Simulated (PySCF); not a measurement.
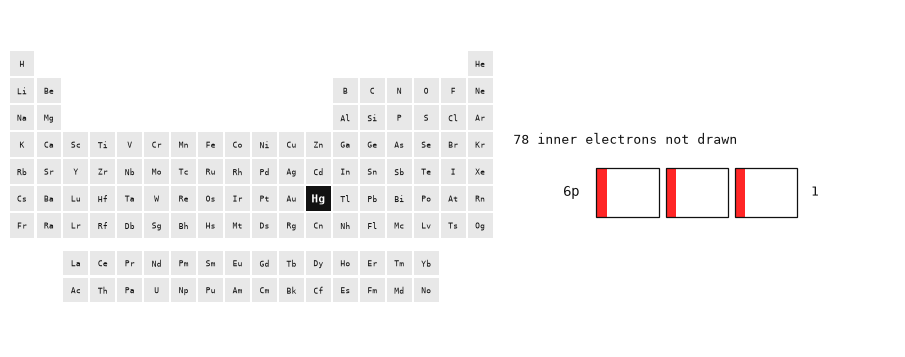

Left, the place of mercury in the periodic table; right, the outer shells of the nominal configuration: a box for each of the 2l + 1 orbitals, shaded by the share of the shell that is filled, with the electron count at the right.

## Atomic calculation for Hg⁺

Hg⁺, configuration 1s2 2s2 2p6 3s2 3p6 3d10 4s2 4p6 4d10 4f14 5s2 5p6 5d10 6p1, multiplicity 2. Computed at this level: unrestricted HSE06, x2c-TZVPPall, spin-free X2C-1e, Gaussian nucleus (PySCF).

The input:
```python
from pyscf import gto, scf, dft, mp, cc
import basis_set_exchange as bse
mol = gto.M(atom="Hg 0 0 0", charge=1, spin=1, symmetry="D2h",
            basis=gto.basis.parse(bse.get_basis("x2c-TZVPPall", elements=["Hg"], fmt="nwchem")),
            nucmod="G")
mf = dft.UKS(mol, xc="HSE06").sfx2c1e()
mf.irrep_nelec = {'Ag': (11, 11), 'B1g': (3, 3), 'B2g': (3, 3), 'B3g': (3, 3), 'Au': (1, 1), 'B1u': (6, 6), 'B2u': (7, 6), 'B3u': (6, 6)}
mf.kernel()
```

The script is an equivalent of what the driver set up; the driver started from orbitals of its own, so the log can be shorter than this script's would be, and it computed the properties (radii, ⟨L²⟩, response) afterwards. It held the occupations shell by shell, which the script's counts by irreducible representation don't always enforce.

Hardware: 1 CPU thread, shared host.

The program's output (extracts):
```
damping factor = 0
level_shift factor = 0
DIIS = <class 'pyscf.scf.diis.CDIIS'>
diis_start_cycle = 1
diis_space = 10
diis_damp = 0
SCF conv_tol = 1e-09
SCF conv_tol_grad = None
number electrons alpha = 40  beta = 39
XC functionals = HSE06
    J. Heyd, G. E. Scuseria, and M. Ernzerhof.,  J. Chem. Phys. 118, 8207 (2003)
    J. Heyd, G. E. Scuseria, and M. Ernzerhof.,  J. Chem. Phys. 124, 219906 (2006)
    A. V. Krukau, O. A. Vydrov, A. F. Izmaylov, and G. E. Scuseria.,  J. Chem. Phys. 125, 224106 (2006)
cycle= 1 E= -19624.6517503039  delta_E= -0.0189  |g|= 0.17  |ddm|= 0.311
cycle= 2 E= -19624.6512552734  delta_E= 0.000495  |g|= 0.167  |ddm|= 0.136
cycle= 3 E= -19624.6538320051  delta_E= -0.00258  |g|= 0.0135  |ddm|= 0.069
cycle= 4 E= -19624.65386919  delta_E= -3.72e-05  |g|= 0.00115  |ddm|= 0.0104
cycle= 5 E= -19624.6538723255  delta_E= -3.14e-06  |g|= 0.000393  |ddm|= 0.00652
cycle= 6 E= -19624.6538737822  delta_E= -1.46e-06  |g|= 7.27e-05  |ddm|= 0.00247
cycle= 7 E= -19624.6538737852  delta_E= -3.03e-09  |g|= 8.06e-06  |ddm|= 0.000221
cycle= 8 E= -19624.6538737853  delta_E= -4.73e-11  |g|= 8.36e-07  |ddm|= 1.72e-05
converged SCF energy = -19624.6538737853  <S^2> = 0.75596059  2S+1 = 2.0059517
```

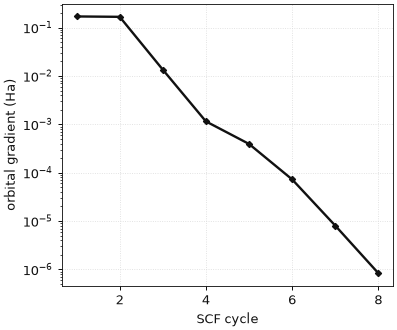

Convergence: orbital gradient against the SCF cycle. The residual falls almost steadily, with no more than small rises or pauses. It goes from 0.17 to 8.4×10⁻⁷ in 8 steps.

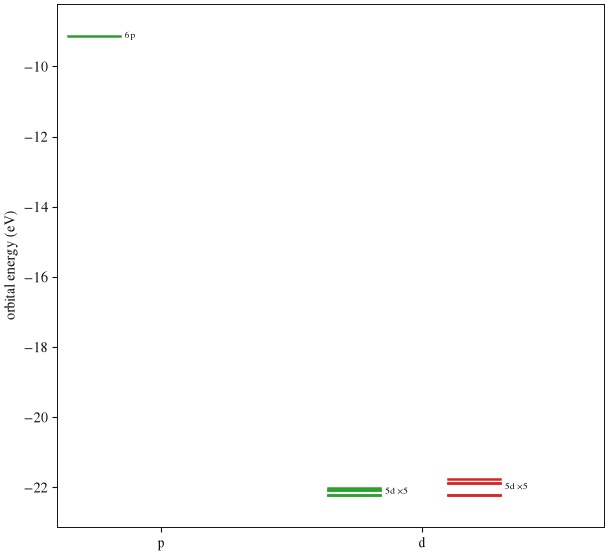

Orbital energies of the mean field, from the top down to −22.2 eV, by angular momentum, α spin at the left of each column and β at the right; ×n counts the orbitals under one label. Empty levels that the record names by l alone aren't drawn. The highest filled orbital is 6p α at −9.12 eV, the lowest empty one s α at −15.3 eV.

Summary:

| quantity | value |
| --- | --- |
| outcome | converged |
| total energy | −19624.6539 hartree |
| ⟨S²⟩ | 0.756 |
| ⟨L²⟩ | 2.02 |
| SCF iterations | 8 |
| CPU time | 20 s (integrals apart) |

Notes:

The driver held the occupations shell by shell, and empty s levels lie below the filled 6p. This is not the ground configuration of the species.
